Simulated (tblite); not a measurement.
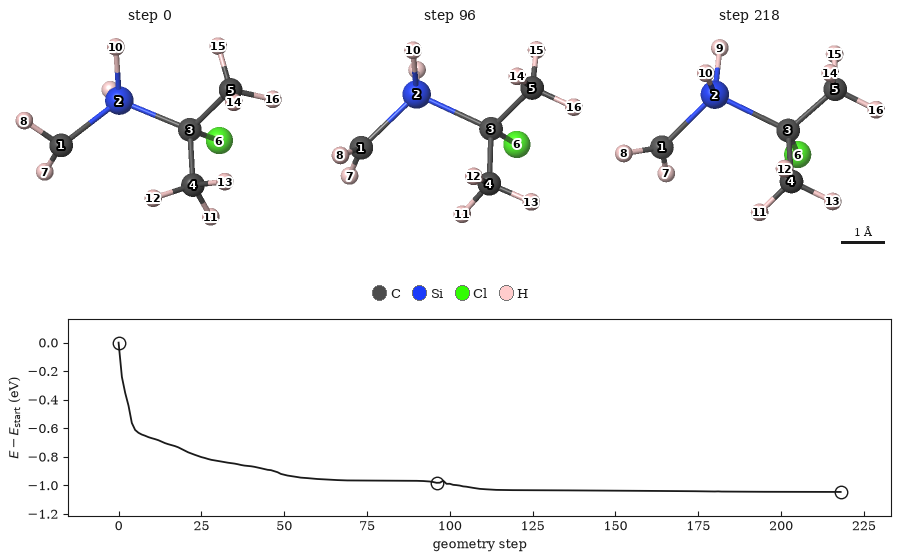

Frames of a relaxation of C₄H₁₀ClSi (multiplicity 2), marked on the history of the run. A ball-and-stick model, seen at a tilt.

All numbers below come from GFN2-xTB geometry optimisation, gas phase in tblite. 

**Describe the path.**

H11 moves most after the best rigid fit: 1.42 Å. By element the largest moves are H 1.42 Å, C 0.76 Å, Cl 0.61 Å, Si 0.40 Å. Near-neighbour distances that change, for instance: Si2–C3 1.827 → 1.939 Å, C4–H13 1.134 → 1.090 Å, C1–H8 1.118 → 1.075 Å, C1–H7 1.106 → 1.076 Å. Bond angles that change, for instance: Si2–C1–H7 109.2° → 122.3°, Si2–C1–H8 113.3° → 122.6°, H7–C1–H8 105.7° → 115.0°. Among other motions, groups turn about Si2–C3 by about 55°, C3–C4 by about 55°, C3–C5 by about 35°. After 218 geometry steps the energy has fallen by 1.046 eV. The run took 1.6 s on 1 thread of Arm Neoverse V1 (shared host). From step 0 to 96: H11 moves most (1.19 Å), energy −0.982 eV. From step 96 to 218: H8 moves most (0.86 Å), energy −0.064 eV.
